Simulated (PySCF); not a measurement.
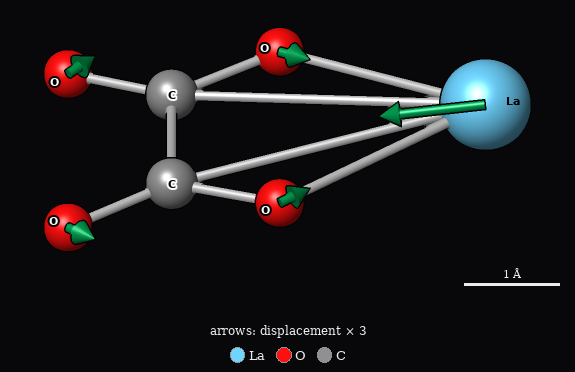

A relaxation of LaC2O4 (charge +1). The starting structure is drawn; green arrows show the displacements, 3 times their true length. The two geometries are superimposed by the best rigid fit.

Style: ball-and-stick. Shown from a free direction.

The calculation used RKS PBE0, La lcecp-1-SVP with ECP46, O def2-SVP, C def2-SVP; non-relativistic Hamiltonian with scalar-relativistic core potentials; density fitting in PySCF.

Input file:
```
mol = gto.M(atom='''
La     0.00000     0.00000    -1.28709
O      1.33000    -0.00000     0.90031
O     -1.33000     0.00000     0.90031
C      0.78000    -0.00000     2.05031
C     -0.78000     0.00000     2.05031
O      1.35000    -0.00000     3.15031
O     -1.35000     0.00000     3.15031''',
    basis={'La': 'lcecp-1-SVP', 'O': 'def2-SVP', 'C': 'def2-SVP'},
    ecp={'La': 'lcecp-1-SVP'},
    charge=1, spin=0)
mf = dft.RKS(mol, xc='PBE0')
mf.grids.atom_grid = (50, 194)  # f atoms: at least (60, 302), unpruned
mf = mf.density_fit()  # La AutoAux, O def2-universal-JKFIT, C def2-universal-JKFIT
mf.conv_tol = 1e-08; mf.max_cycle = 55
mf.kernel(dm0)
# quasi-Newton relaxation in Cartesian coordinates to a largest gradient under 0.00045 Eh/bohr, steps kept in the point group
```

Command:
```bash
OMP_NUM_THREADS=2 python run.py
```

Question: Atoms of which element are displaced furthest, and by how much?

Answer: Lanthanum: up to 0.38 Å, against 0.14 Å for oxygen.

Question: What did the optimiser do to the structure, and how much energy did it gain?

Answer: La1 moves most after the best rigid fit: 0.38 Å. By element the largest moves are La 0.38 Å, O 0.14 Å, C 0.02 Å. Some distances before and after: La1–O2 2.560 → 2.110 Å, La1–C4 3.427 → 3.075 Å, O2–C4 1.275 → 1.368 Å, C4–O6 1.239 → 1.178 Å. Bond angles that change, for instance: O2–La1–O3 62.6° → 73.4°, O2–La1–C5 44.5° → 51.5°, C5–C4–O6 117.4° → 123.8°. Over 7 geometry steps the energy falls by 2.754 eV. Largest force component: 6.3 eV/Å at the start, 0.0054 eV/Å at the end. The run took 37 s on 2 threads of Arm Neoverse V2, with other jobs on the host, peak memory 0.93 GiB.
